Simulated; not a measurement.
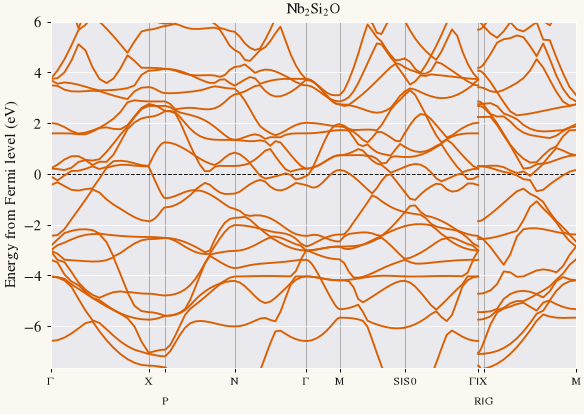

Band structure. Energies are counted from the Fermi level.

This input was run:

```
crystal:
  lattice:
    - [-1.6445338509, 1.6445338509, 6.7787130375]
    - [1.6445338509, -1.6445338509, 6.7787130375]
    - [1.6445338509, 1.6445338509, -6.7787130375]
  atoms:
    - { symbol: Nb, position: [0.3979461746, 0.3979461746, 0.0] }
    - { symbol: Nb, position: [0.6020538254, 0.6020538254, 0.0] }
    - { symbol: Si, position: [0.75, 0.25, 0.5] }
    - { symbol: Si, position: [0.25, 0.75, 0.5] }
    - { symbol: O, position: [0.0, 0.0, 0.0] }
basis:
  ecutwfc: 420
kpoints:
  mp_grid: { grid: [16, 16, 16] }
  band_path:
    path:
      - [[0.0, 0.0, 0.0], [0.0, 0.0, 0.5], [0.25, 0.25, 0.25], [0.0, 0.5, 0.0], [0.0, 0.0, 0.0], [0.5, 0.5, -0.5], [0.26471401, 0.73528599, -0.26471401]]
      - [[-0.26471401, 0.26471401, 0.26471401], [0.0, 0.0, 0.0]]
      - [[0.0, 0.0, 0.5], [-0.02942803, 0.02942803, 0.5]]
      - [[0.5, 0.5, -0.02942803], [0.5, 0.5, -0.5]]
    npoints: 14
hamiltonian:
  xc: pbe
scf:
  occupations: { method: gaussian, width: 0.1 }
  n_extra_bands: 12
output:
  forces: true
  stress: true
  eigenvalues: true
  populations: true
  dos: { projected: true, de: 0.02, nscf_kmesh: { grid: [20, 20, 20] } }
  bader: true
  write_density: true
  write_potential: true
  elf: true
  volumetric_format: npy
```

Command:
```bash
dft run input.yaml --threads 1 --pin off --max-ram 2560MiB --backend cpu --events-out ev --progress --plain --runs-dir out
```

Question: Is there a gap at the Fermi level?

Answer: A metal: 2 bands cross the Fermi level along this path.

Question: By band count a gap could open at this filling. What closes it?

Answer: The last band that the electron count would fill rises to 0.36 eV above the Fermi level between Γ and X, leaving holes there, and the next band dips to 0.30 eV below it between S0 and Γ, holding electrons: an overlap of 0.65 eV.

Question: Which levels at Γ lie nearest to the Fermi level?

Answer: At Γ the nearest levels lie 0.09 eV below and 0.20 eV above the Fermi level.

The structure is an invented one, so it need not be a known or stable phase.

The PBE single point behind this (5 atoms in its input) took 2.1 min of wall time on one thread of AMD EPYC 7R43 (Zen 3), with a peak memory of 1.2 GiB. The host was shared, so the time is rough. The program was a development build.
